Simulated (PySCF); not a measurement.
# Li2: excited-state relaxation, vibronic structure

What do calculations give for the excited-state relaxation, vibronic structure of Li2 (`[Li][Li]`)?

Programs: PySCF 2.14.0, with routines of our own; each step states its level. All values are computed. Atoms count from 0.

## 1. The system as given

2 atoms, charge 0, multiplicity 1; geometry from: GFN2-xTB.

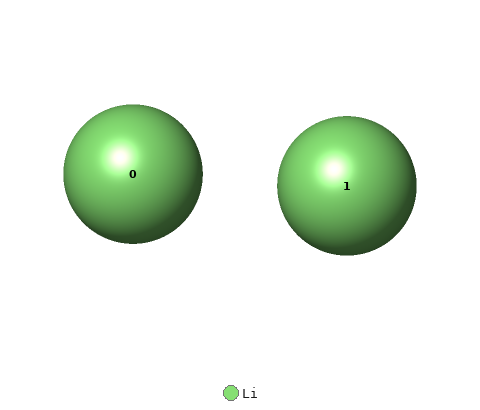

The starting geometry (lithium green); sticks join atoms by distance alone.

## 2. Relaxing the molecule at PBE0/6-31+G*

Job settings and geometry (Å):

```
{"job": {"xc": "PBE0", "basis": "6-31+G*", "grid": 1, "kind": "geom"}, "charge": 0, "multiplicity": 1}
Li     1.151047    -0.002528    -0.003278
Li    -1.148291     0.003796    -0.010870
```

The run is started by

```sh
$ OMP_NUM_THREADS=1 python excited_run.py task.json out
```

This one command runs all jobs of the session in turn.

The program printed:

```text
step   0  E = -14.95296146  max force = 0.021155
step   1  E = -14.95871017  max force = 0.009654
step   2  E = -14.96014084  max force = 0.005236
step   3  E = -14.96084298  max force = 0.001014
step   4  E = -14.96087624  max force = 0.000148
step   5  E = -14.96087722  max force = 0.000005
optimisation converged
```

Wall time 1.1 s (1 thread of Arm Neoverse V1, shared host); peak memory 0.23 GiB.

Relaxation path:

| step | energy from step 0 (eV) | largest force component (eV/Å) |
| --- | --- | --- |
| 0 | 0.0000 | 1.0878 |
| 1 | -0.1564 | 0.4964 |
| 2 | -0.1954 | 0.2692 |
| 3 | -0.2145 | 0.0521 |
| 4 | -0.2154 | 0.0076 |
| 5 | -0.2154 | 0.0003 |

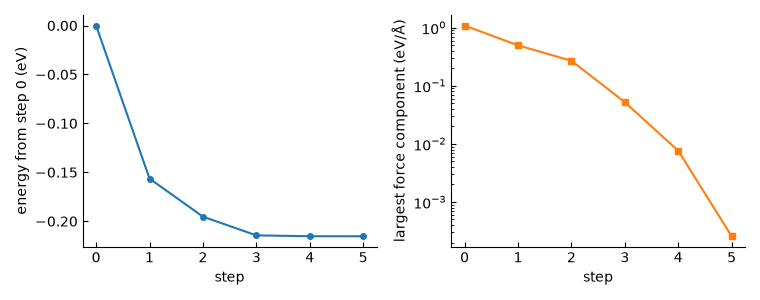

Energy and force, step by step.

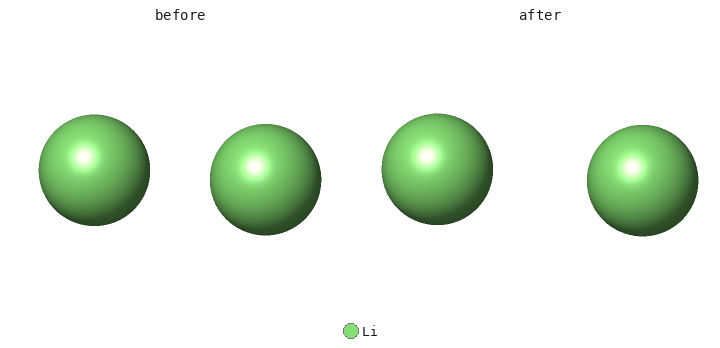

The geometry before (left) and after (right).

The bond:

| bond | before (Å) | after (Å) | change (Å) |
| --- | --- | --- | --- |
| Li0–Li1 | 2.299 | 2.758 | +0.459 |

The final coordinates are the input of the step that follows.

| at the end point | value |
| --- | --- |
| point group (found at 0.08 Å tolerance) | Dinfh |
| rotational constants (GHz, main isotopes) | 18.938, 18.938 |
| dipole moment (D) | 0.00 |

## 3. Excited-state relaxation: TDA PBE0/6-31+G*

Job settings and geometry (Å):

```
{"job": {"kind": "xopt", "state": "S1", "method": "TDA", "freq": true, "xc": "PBE0", "basis": "6-31+G*", "grid": 1}, "charge": 0, "multiplicity": 1}
Li     1.380429    -0.003160    -0.002503
Li    -1.377687     0.004428    -0.011646
```

Level: TDA PBE0/6-31+G* excited-state geometry optimisation, gas phase.

The program printed:

```text
final grid: 10168 points
cycle   1  E = -14.9595290109  dE = -3.217e-02  |g| = 3.719e-02  |ddm| = 9.598e-01
cycle   2  E = -14.9607979388  dE = -1.269e-03  |g| = 8.225e-03  |ddm| = 2.199e-01
cycle   3  E = -14.9608771323  dE = -7.919e-05  |g| = 2.457e-04  |ddm| = 4.036e-02
cycle   4  E = -14.9608772176  dE = -8.523e-08  |g| = 2.184e-05  |ddm| = 1.725e-03
cycle   5  E = -14.9608772192  dE = -1.640e-09  |g| = 1.603e-06  |ddm| = 2.171e-04
cycle   6  E = -14.9608772192  dE = -7.752e-12  |g| = 3.033e-07  |ddm| = 1.167e-05
converged SCF energy = -14.9608772192

vertical S1 at the ground-state geometry: 2.1634 eV
step    E(state)/Eh    max force   excitation/eV  root
  0     -14.88122757   0.006686     2.1672      1
  1     -14.88251070   0.000891     2.1118      1
  2     -14.88251486   0.088517     2.1074      1
  3     -14.88252683   0.005797     2.1082      1
  4     -14.88252609   0.001443     2.1087      1
  5     -14.88252654   0.000580     2.1084      1
  6     -14.88252724   0.000553     2.1083      1
  7     -14.88252784   0.000530     2.1081      1
  8     -14.88252859   0.000502     2.1078      1
  9     -14.88252939   0.000473     2.1075      1
 10     -14.88253026   0.000434     2.1071      1
 11     -14.88253120   0.000396     2.1067      1
 12     -14.88253205   0.000344     2.1062      1
optimisation converged
vertical emission 2.1062 eV, adiabatic 2.1319 eV, Stokes shift 0.0572 eV, reorganisation 0.0315 (excited) and 0.0257 eV (ground)
zero-point change -0.0020 eV, 0-0 energy 2.1299 eV
frequencies of the excited state (cm-1): 306
```

Run time: 7.7 s. Hardware: 1 thread of Arm Neoverse V1, shared host; peak memory 0.24 GiB.

From this job:

```
                 quantity    value
  vertical absorption, S1  2.16 eV
     adiabatic energy, S1  2.13 eV
    vertical emission, S1  2.11 eV
         Stokes shift, S1  0.06 eV
geometry moved (RMSD), S1  0.100 Å
```

Bonds of the start that changed most:

```
   bond  start (Å)  end (Å)
Li0–Li1      2.758    2.959
```

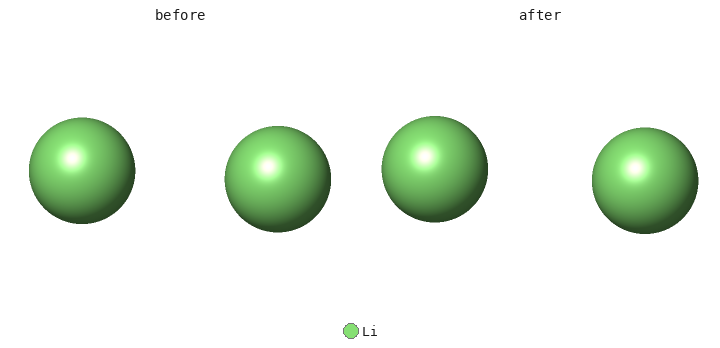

Before and after.

## 4. Excited-state relaxation: UKS PBE0/6-31+G*

Job settings and geometry (Å):

```
{"job": {"kind": "xopt", "state": "T1", "method": "UKS", "freq": true, "xc": "PBE0", "basis": "6-31+G*", "grid": 1}, "charge": 0, "multiplicity": 1}
Li     1.380429    -0.003160    -0.002503
Li    -1.377687     0.004428    -0.011646
```

Level: UKS PBE0/6-31+G* excited-state geometry optimisation, gas phase.

The program printed:

```text
final grid: 10168 points
cycle   1  E = -14.9595290109  dE = -3.217e-02  |g| = 3.719e-02  |ddm| = 9.598e-01
cycle   2  E = -14.9607979388  dE = -1.269e-03  |g| = 8.225e-03  |ddm| = 2.199e-01
cycle   3  E = -14.9608771323  dE = -7.919e-05  |g| = 2.457e-04  |ddm| = 4.036e-02
cycle   4  E = -14.9608772176  dE = -8.523e-08  |g| = 2.184e-05  |ddm| = 1.725e-03
cycle   5  E = -14.9608772192  dE = -1.640e-09  |g| = 1.603e-06  |ddm| = 2.171e-04
cycle   6  E = -14.9608772192  dE = -7.752e-12  |g| = 3.033e-07  |ddm| = 1.167e-05
converged SCF energy = -14.9608772192

vertical T1 at the ground-state geometry: 0.9580 eV
step    E(state)/Eh    max force   <S^2>
  0     -14.92540713   0.011831    2.0000
  1     -14.92897228   0.007317    2.0000
  2     -14.93072640   0.004854    2.0000
  3     -14.93253062   0.001778    2.0000
  4     -14.93293586   0.000752    2.0000
  5     -14.93305221   0.000240    2.0000
  6     -14.93306847   0.000053    2.0000
  7     -14.93306937   0.000006    2.0000
optimisation converged
vertical emission 0.3503 eV, adiabatic 0.7567 eV, Stokes shift 0.6077 eV, reorganisation 0.2013 (excited) and 0.4064 eV (ground)
zero-point change -0.0145 eV, 0-0 energy 0.7422 eV
frequencies of the excited state (cm-1): 104
```

Wall time 3.8 s (1 thread of Arm Neoverse V1, shared host); peak memory 0.24 GiB.

From this job:

```
                                     quantity    value
vertical gap at the ground-state geometry, T1  0.96 eV
                         adiabatic energy, T1  0.76 eV
     vertical gap at the relaxed geometry, T1  0.35 eV
               difference of the two gaps, T1  0.61 eV
                    geometry moved (RMSD), T1  0.514 Å
```

Bonds of the start that changed most:

| bond | start (Å) | end (Å) |
| --- | --- | --- |
| Li0–Li1 | 2.758 | 3.787 |

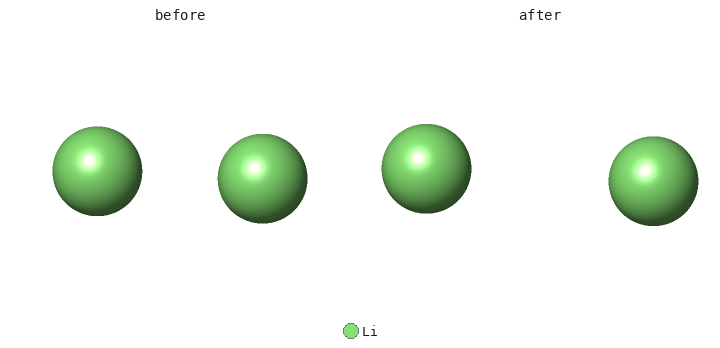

Before and after.

## 5. Excited-state relaxation: TDA PBE0/6-31+G*

Job settings and geometry (Å):

```
{"job": {"kind": "xopt", "state": "T1", "method": "TDA", "xc": "PBE0", "basis": "6-31+G*", "grid": 1}, "charge": 0, "multiplicity": 1}
Li     1.380429    -0.003160    -0.002503
Li    -1.377687     0.004428    -0.011646
```

Method: TDA PBE0/6-31+G* excited-state geometry optimisation, gas phase.

The program printed:

```text
final grid: 10168 points
cycle   1  E = -14.9595290109  dE = -3.217e-02  |g| = 3.719e-02  |ddm| = 9.598e-01
cycle   2  E = -14.9607979388  dE = -1.269e-03  |g| = 8.225e-03  |ddm| = 2.199e-01
cycle   3  E = -14.9608771323  dE = -7.919e-05  |g| = 2.457e-04  |ddm| = 4.036e-02
cycle   4  E = -14.9608772176  dE = -8.523e-08  |g| = 2.184e-05  |ddm| = 1.725e-03
cycle   5  E = -14.9608772192  dE = -1.640e-09  |g| = 1.603e-06  |ddm| = 2.171e-04
cycle   6  E = -14.9608772192  dE = -7.752e-12  |g| = 3.033e-07  |ddm| = 1.167e-05
converged SCF energy = -14.9608772192

vertical T1 at the ground-state geometry: 0.8947 eV
step    E(state)/Eh    max force   excitation/eV  root
  0     -14.92771451   0.012551     0.9023      1
  1     -14.93157227   0.007934     0.7743      1
optimisation not converged (near crossing with ground state)
```

Wall time 0.95 s (1 thread of Arm Neoverse V1, shared host); peak memory 0.26 GiB.

Diagnosis: The excited state lay within 0.8 eV of the ground state, the driver's bar for a possible crossing, so it stopped. Cure: use a multireference or spin-flip method there. Numbers from the part that failed are no properties of the molecule.

## 6. Vibronic structure: TDA PBE0/6-31+G*

Job settings and geometry (Å):

```
{"job": {"kind": "vib", "tda": true, "freq": true, "xc": "PBE0", "basis": "6-31+G*", "grid": 1}, "charge": 0, "multiplicity": 1}
Li     1.380429    -0.003160    -0.002503
Li    -1.377687     0.004428    -0.011646
```

Level: TDA PBE0/6-31+G* vertical-gradient vibronic structure (displaced harmonic oscillators, Condon), gas phase.

The program printed:

```text
final grid: 10168 points
cycle   1  E = -14.9595290109  dE = -3.217e-02  |g| = 3.719e-02  |ddm| = 9.598e-01
cycle   2  E = -14.9607979388  dE = -1.269e-03  |g| = 8.225e-03  |ddm| = 2.199e-01
cycle   3  E = -14.9608771323  dE = -7.919e-05  |g| = 2.457e-04  |ddm| = 4.036e-02
cycle   4  E = -14.9608772176  dE = -8.523e-08  |g| = 2.184e-05  |ddm| = 1.725e-03
cycle   5  E = -14.9608772192  dE = -1.640e-09  |g| = 1.603e-06  |ddm| = 2.171e-04
cycle   6  E = -14.9608772192  dE = -7.752e-12  |g| = 3.033e-07  |ddm| = 1.167e-05
converged SCF energy = -14.9608772192

Singlet excitations (eV, f): 2.163 (0.7102)  2.712 (0.6475)  2.712 (0.6475)  2.890 (0.0000)  3.204 (0.0000)  3.204 (0.0000)

State S1  2.1634 eV  f = 0.71016  H->L 0.97
  relaxed dipole 0.000 D, largest gradient of the excitation energy 0.0063 Eh/bohr
  mode    cm-1        S   lambda/meV  Raman
    1    338.1    0.8389      35.2   1.000
  reorganisation energy 0.0352 eV, total S 0.839, 0-0 2.1283 eV
  absorption maximum 2.130 eV, width 0.106 eV

State S2  2.7122 eV  f = 0.64753  H->L+2 0.97
  relaxed dipole 0.000 D, largest gradient of the excitation energy 0.0049 Eh/bohr
  mode    cm-1        S   lambda/meV  Raman
    1    338.1    0.5224      21.9   1.000
  reorganisation energy 0.0219 eV, total S 0.522, 0-0 2.6903 eV
  absorption maximum 2.692 eV, width 0.074 eV

State S3  2.7122 eV  f = 0.64753  H->L+1 0.97
  relaxed dipole 0.000 D, largest gradient of the excitation energy 0.0049 Eh/bohr
  mode    cm-1        S   lambda/meV  Raman
    1    338.1    0.5224      21.9   1.000
  reorganisation energy 0.0219 eV, total S 0.522, 0-0 2.6903 eV
  absorption maximum 2.692 eV, width 0.074 eV

State T1  0.8947 eV  f = 0.00000  H->L 0.98
  relaxed dipole 0.000 D, largest gradient of the excitation energy 0.0122 Eh/bohr
  mode    cm-1        S   lambda/meV  Raman
    1    338.1    3.1945     133.9   1.000
  reorganisation energy 0.1339 eV, total S 3.194, 0-0 0.7608 eV
  absorption maximum 0.887 eV, width 0.196 eV
```

It took 0.52 s on 1 thread of Arm Neoverse V1, shared host; peak memory 0.27 GiB.

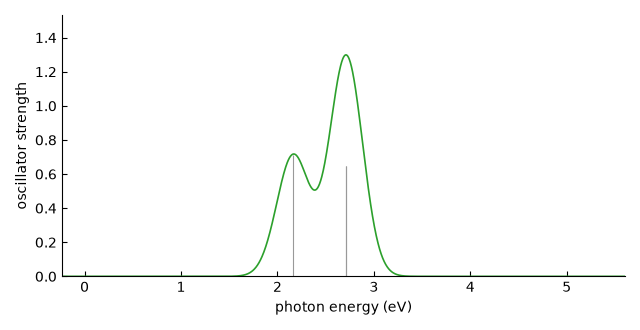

Absorption lines of the singlets. Lines are broadened to a width of 0.40 eV (Gaussian).

## 7. Outcome

```
                                                                                      quantity                               value
                                                                                   point group                               Dinfh
                                                          rotational constants (main isotopes)                    18.94, 18.94 GHz
                                            vertical absorption, S1 (step 3, TDA PBE0/6-31+G*)                             2.16 eV
                                               adiabatic energy, S1 (step 3, TDA PBE0/6-31+G*)                             2.13 eV
                                              vertical emission, S1 (step 3, TDA PBE0/6-31+G*)                             2.11 eV
                                                   Stokes shift, S1 (step 3, TDA PBE0/6-31+G*)                             0.06 eV
                      vertical gap at the ground-state geometry, T1 (step 4, UKS PBE0/6-31+G*)                             0.96 eV
                                               adiabatic energy, T1 (step 4, UKS PBE0/6-31+G*)                             0.76 eV
                           vertical gap at the relaxed geometry, T1 (step 4, UKS PBE0/6-31+G*)                             0.35 eV
                                     difference of the two gaps, T1 (step 4, UKS PBE0/6-31+G*)                             0.61 eV
S1: vertical, reorganisation, 0-0, total S (step 6, TDA PBE0/6-31+G*, modes from PBE0/6-31+G*)            2.16, 0.04, 2.13 eV; 0.8
S2: vertical, reorganisation, 0-0, total S (step 6, TDA PBE0/6-31+G*, modes from PBE0/6-31+G*)            2.71, 0.02, 2.69 eV; 0.5
S3: vertical, reorganisation, 0-0, total S (step 6, TDA PBE0/6-31+G*, modes from PBE0/6-31+G*)            2.71, 0.02, 2.69 eV; 0.5
                                                                                          runs  1 failed, 0 ended on unsound input
```

Over 5 steps the energy fell by 0.215 eV; of the close pairs, Li0–Li1 changed most, 2.299 to 2.758 Å. In step 3 (excited-state relaxation), among the bonds Li0–Li1 changes most, from 2.758 to 2.959 Å. In step 4 the harmonic model is doubtful. In step 4 the gap at the relaxed geometry is under 0.8 eV, where a single closed-shell reference fails, so that gap and differences built on it are unreliable. In step 4 (excited-state relaxation), among the bonds Li0–Li1 changes most, from 2.758 to 3.787 Å. Some states lie very close; unless symmetry makes them partners, their order is unsure. The vibronic model keeps the ground-state modes and shifts them along the gradient alone, so it can miss much of the relaxation that a full optimisation finds. ΔSCF (UKS) and response values aren't on one footing and may follow different states, so their differences aren't method errors alone, and singlets and triplets from the two don't rank.
